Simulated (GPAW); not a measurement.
# Bands of LiCl along high-symmetry lines

A single layer of LiCl with a hexagonal cell, flat; a = 3.889 Å in the plane. The plot shows bands taken from an LDA calculation by GPAW (a plane-wave cutoff of 600 eV). Dots are the computed points. Zero is the top of the valence band.

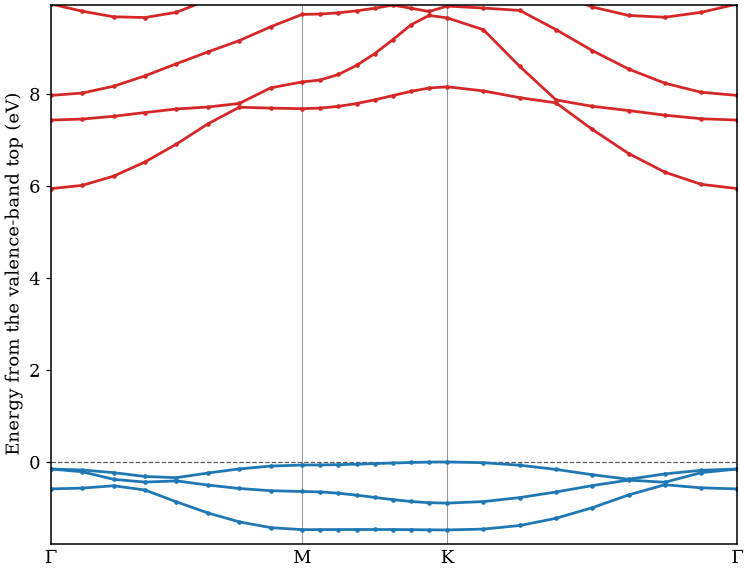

**Where on the path does the valence band peak?** At K.

**Where does the lowest empty state lie?** At Γ.

**Is the gap on this path direct, and how large is it?** Indirect, 5.94 eV; the smallest vertical gap is 6.09 eV.

LDA as a rule gives too small a gap, so the measured one is probably larger.

Measured cost of this study's runs, whether or not they are used above (GPAW, LDA, LiCl, 2 atoms, cutoff 600 eV), all on 4 MPI ranks of Arm Neoverse V1, shared host:

| run | k-mesh | wall time |
| --- | --- | --- |
| SCF | 9×9×1 | 6.1 s |
| bands | – | 9.6 s |

Each time is that of one step. Some steps read the files of earlier runs, which need not all be listed here.
